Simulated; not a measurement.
As4: single-point calculation

The run: single-point calculation of As4, SMILES [As]12[As]3[As]1[As]23. Method and program: MRCI-RELAXED/def2-TZVPPP, RHF.

The geometry comes from this level: PBE0-D4/def2-TZVP.

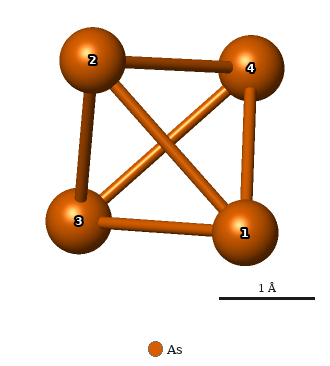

Fig. 1: The structure as given in the input (ball-and-stick view, seen at an oblique angle; atoms are numbered from 1 in the order of the input). Bond lengths as drawn: As–As 2.42 Å.

Outcome:

```tsv
quantity	value
outcome	refused by the program
hardware	1 thread of Arm Neoverse V2, 24 GiB of memory available, shared host
```

Some settings of this run were drawn to be unusual or wrong (basis set to def2-TZVPPP (from LANL08)). The program refused the input: “pseudopotentials/gaussian/def2-tzvppp.bse can't be read: No such file or directory (os error 2)” The input asks for low accuracy.

Input:
```yaml
basis:
  gaussian:
    orbitals: def2-TZVPPP
    fitting: {mean_field: cc-pVTZ-jkfit, correlation: cc-pVTZ-rifit}
crystal:
  periodic: [false, false, false]
  atoms:
    - symbol: As
      position_ang: [0.408230, -1.037610, 0.980150]
    - symbol: As
      position_ang: [-0.244980, 1.281220, 0.708840]
    - symbol: As
      position_ang: [-1.243230, -0.430680, -0.687660]
    - symbol: As
      position_ang: [1.079970, 0.187070, -1.001320]
correlation:
  method: fic_mrcisd_q_relaxed
  active_space: {window: {electrons: 2, orbitals: 4}}
accuracy: low
```

Launched with:
```bash
dft run molecule.yaml --threads 1 --pin off --max-ram 3480MiB --events-out events.jsonl --progress --plain --runs-dir runs
```

Output:
```
Error: pseudopotentials/gaussian/def2-tzvppp.bse can't be read: No such file or directory (os error 2)
```

The run behind this (4 atoms in its input) lasted 0.02 s of wall time on one thread of Arm Neoverse V2. The machine was shared, and the program was a development build.
